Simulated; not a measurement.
# Hf2TiB2: what a guessed cell relaxes into

Where does this trial cell of Hf2TiB2 go when cell and atoms are let free?

Method: DFT PBE, scalar-relativistic, plane waves, PAW.

## (1) The system as given

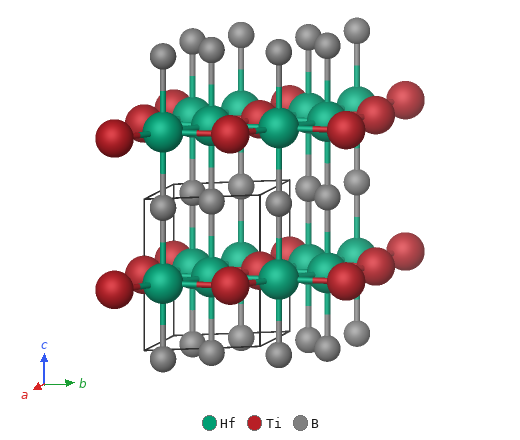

The starting structure, seen slightly off an axis (hafnium teal, titanium red, boron grey). 2×2×2 cells are drawn. Atoms on the faces are drawn again on the opposite ones.

As a file:

```cif
data_structure
_symmetry_space_group_name_H-M 'P 1'
_symmetry_Int_Tables_number 1
_cell_length_a 3.9763
_cell_length_b 3.9763
_cell_length_c 5.0447
_cell_angle_alpha 90.000
_cell_angle_beta 90.000
_cell_angle_gamma 120.000
_cell_volume 69.08
loop_
_atom_site_label
_atom_site_type_symbol
_atom_site_fract_x
_atom_site_fract_y
_atom_site_fract_z
_atom_site_occupancy
Hf1 Hf 0.33333 0.66667 0.50000 1
Hf2 Hf 0.66667 0.33333 0.50000 1
Ti1 Ti 0.00000 0.00000 0.50000 1
B1 B 0.33333 0.66667 0.00000 1
B2 B 0.66667 0.33333 0.00000 1
```

The cell is invented: random cell by space group and Wyckoff sites (P6/mmm, No. 191). Lengths come from tabulated atomic sizes and are only a guess.

## (2) A first look at the guess

input.yaml

```yaml
crystal:
  lattice:
    - [3.9763088, 0.0, 0.0]
    - [-1.9881544, 3.44358444, 0.0]
    - [0.0, 0.0, 5.04465816]
  atoms:
    - { symbol: Hf, position: [0.33333333, 0.66666667, 0.5] }
    - { symbol: Hf, position: [0.66666667, 0.33333333, 0.5] }
    - { symbol: Ti, position: [0.0, 0.0, 0.5] }
    - { symbol: B, position: [0.33333333, 0.66666667, 0.0] }
    - { symbol: B, position: [0.66666667, 0.33333333, 0.0] }
basis:
  ecutwfc: 420
kpoints:
  mp_grid: { grid: [6, 6, 4] }
hamiltonian:
  xc: pbe
scf:
  occupations: { method: gaussian, width: 0.1 }
  lower_state_search: "off"
output:
  forces: true
  stress: true
  eigenvalues: true
```

The run is started by

```
> dft run input.yaml --threads 1 --pin off --max-ram 2560MiB --backend cpu --events-out ev --progress --plain --runs-dir out
```

Standard output (excerpt; [...] marks lines left out):

```text
[...]
SCF converged after 8 iterations
Free energy (F): -34238.866694 eV
[...]
E sigma→0 (E₀):  -34238.858523 eV
Entropy (-TS):   -0.016342 eV (-3.268 meV/atom)
Fermi energy:    17.902612 eV
[...]
--- Forces (eV/Å), atoms counted from 1 ---
  atom   1  Hf     0.00000000    -0.00000000     0.00000000
  atom   2  Hf     0.00000000     0.00000000     0.00000000
  atom   3  Ti    -0.00000000     0.00000000     0.00000000
  atom   4  B      0.00000000     0.00000000     0.00000000
  atom   5  B     -0.00000000    -0.00000000     0.00000000
[...]
--- Stress (GPa, compression-positive) ---
       90.493658       0.000000       0.000000
        0.000000      90.493658       0.000000
        0.000000       0.000000     -12.072189
  P = ⅓ Tr σ = 56.3050 GPa (563.050 kbar)
--- Band table (eV; the first three rows and the last of 21) ---
[...]
```

It took 4.1 s on 1 thread of Intel Xeon Platinum 8488C (Sapphire Rapids), shared host; peak memory 0.44 GiB.

The probe gives pressure 56.3 GPa, largest force 0.00 eV/Å, gap on this mesh none (metal). A cheap, loose relaxation comes first.

(Continued in part 2 of 3.)
